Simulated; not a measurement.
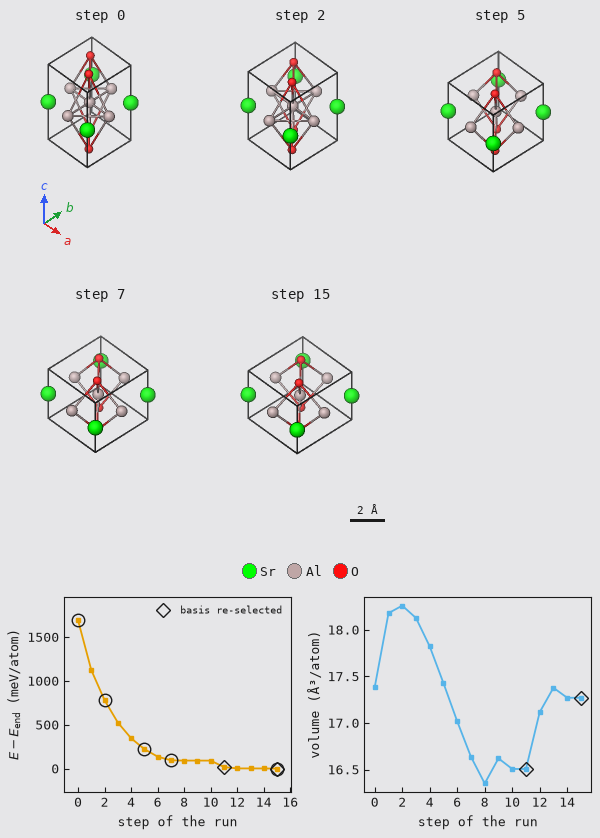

Frames of a relaxation of solid SrAl$_{3}$O$_{2}$ (a generated structure, set up in P6/mmm) (coarse preliminary run), marked on the history of the run. A ball-and-stick model of the cell of the calculation, seen from a free direction.

All numbers below come from DFT PBE, scalar-relativistic, plane waves, PAW.

The input:
```yaml
crystal:
  lattice:
    - [4.96181684, 0.0, 0.0]
    - [-2.48090842, 4.29705943, 0.0]
    - [0.0, 0.0, 4.89285117]
  atoms:
    - { symbol: Sr, position: [0.0, 0.0, 0.5] }
    - { symbol: Al, position: [0.5, 0.0, 0.5] }
    - { symbol: Al, position: [0.0, 0.5, 0.5] }
    - { symbol: Al, position: [0.5, 0.5, 0.5] }
    - { symbol: O, position: [0.33333333, 0.66666667, 0.0], spin: 1.0 }
    - { symbol: O, position: [0.66666667, 0.33333333, 0.0], spin: 1.0 }
basis:
  ecutwfc: 420
kpoints:
  mp_grid: { grid: [6, 6, 4] }
hamiltonian:
  xc: pbe
scf:
  occupations: { method: gaussian, width: 0.1 }
  lower_state_search: "off"
output:
  forces: true
  stress: true
  eigenvalues: true
  populations: true
magnetization:
  spin_polarized: true
relax:
  adjacent_minimum: "off"
  f_tol: 0.04
  max_steps: 70
  cell: { stress_tol: 0.4 }
```

Command:
```bash
dft run input.yaml --threads 1 --pin off --max-ram 2560MiB --backend cpu --events-out ev --progress --plain --runs-dir out
```

What happens along the run?

The energy falls by 1690 meV per atom in 13 accepted moves (15 points after the start). All forces vanish by symmetry, so only the cell relaxes. Pressure: 20.89 GPa at the start and 0.17 GPa at the end. At 2 points the geometry stayed and the basis and grid were re-selected for the new cell (energy shift of 73.6 meV per atom at most each time). No atom moves by more than 0.005 Å relative to the cell. The drawn cell changes as follows: a = b 4.962 → 6.210 Å (+25.2 %), c 4.893 → 3.102 Å (−36.6 %); the volume changes by −0.7 %. Near-neighbour distances that change, for instance: Sr1–Sr1 4.893 → 3.102 Å, Sr1–Al2 2.481 → 3.105 Å, Al2–Al3 2.481 → 3.105 Å, Al2–O5 2.835 → 2.371 Å. The space group stays P6/mmm (No. 191). The program noted that the starting moments weren't kept. Energy changes below include the shifts from bases selected anew. From step 0 to 2: volume +5.0 %, energy −911 meV per atom. From step 2 to 5: volume −4.6 %, energy −557 meV per atom. From step 5 to 7: volume −4.5 %, energy −127 meV per atom. From step 7 to 15: volume +3.8 %, energy −94.7 meV per atom.

```csv
step,"E − E(0), meV/atom","pressure, GPa","volume, Å³/atom",note
0,0.00,20.89,17.387,
1,-567.81,10.51,18.179,
2,-910.57,6.48,18.259,
3,-1164.87,3.96,18.127,
4,-1343.54,2.76,17.821,
5,-1467.54,2.39,17.427,
6,-1553.17,1.85,17.017,
7,-1594.88,0.45,16.636,
8,-1597.89,0.42,16.351,
9,-1597.92,-0.53,16.620,
10,-1598.30,-0.02,16.506,
11,-1671.88,3.86,16.506,"same geometry, new basis"
12,-1687.34,0.72,17.116,
13,-1687.37,-0.46,17.378,
14,-1687.77,0.00,17.271,
15,-1689.62,0.17,17.271,"same geometry, new basis"
```

The PBE cell relaxation behind this (6 atoms in its input) took 2.8 min of wall time on one thread of Intel Xeon at 2.7 GHz, with a peak memory of 0.45 GiB. The host was shared, so the time is rough. The program was a development build.
